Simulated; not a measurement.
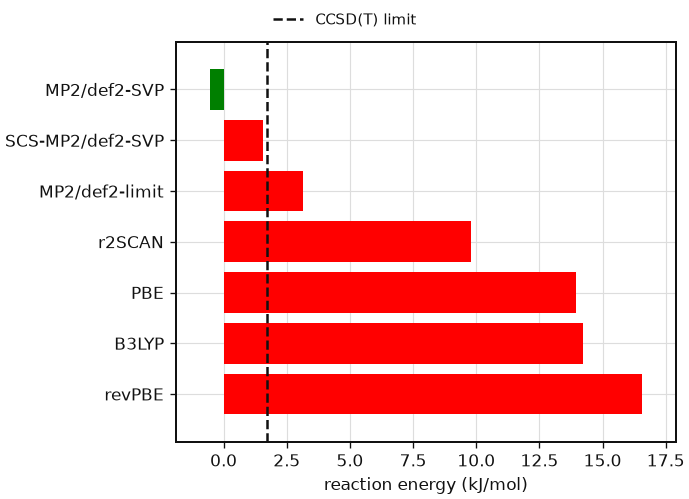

Electronic reaction energy of SnNH₂Cl ([NH2][Sn][Cl]) [singlet] + CH₃FSZn (C[S][Zn][F]) → CH₅NSSn (C[S][Sn][NH2]) [singlet] + ZnClF ([F][Zn][Cl]) (SMILES in brackets) at several levels (functionals in def2-TZVPP unless a basis is named), isolated molecules at PBE0-D4 triple-zeta geometries, minima by their frequencies, no zero-point or thermal terms. The line is frozen-core CCSD(T) at the basis limit (MP2 extrapolated from triple and quadruple zeta, plus CCSD(T) less MP2 in a smaller set). Choice of cores on heavy atoms: Zn/Cu 3s3p. The distance of MP2/def2-SVP and SCS-MP2/def2-SVP to the limit includes basis error. Core potentials past Kr.

Which level comes closest to the line (CCSD(T) limit), and which misses most?

Closest SCS-MP2/def2-SVP (1.6 kJ/mol), against 1.7 kJ/mol; farthest revPBE (16.6 kJ/mol).

What range do the values span, the line included?

From −0.5 kJ/mol (MP2/def2-SVP) to 16.6 kJ/mol (revPBE).

Note: no scalar relativity up to krypton; outer-core shells are correlated without core-valence functions, which makes the correlated values less sure; spin-orbit coupling is left out, and with Sn it can shift these values; one conformer of each flexible molecule.
